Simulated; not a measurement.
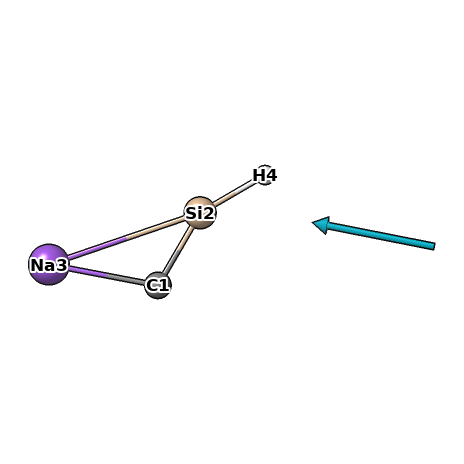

The arrow beside the molecule shows the direction of the dipole moment, from the negative to the positive end (its length means nothing). The computed structure is the end point of a PBE-D4/def2-SVP optimisation. No frequency run is at hand to confirm it as a minimum. Properties computed with RKS PBE-D4/def2-SVP.

**How large is the dipole moment?**

6.29 D; it points from the side of H4 to the side of Na3 (the outermost atoms at the two ends).

The run behind this (4 atoms in its input) needed 13 s (wall time) on 2 threads of Arm Neoverse N1. The host was shared, and the program was a development build.
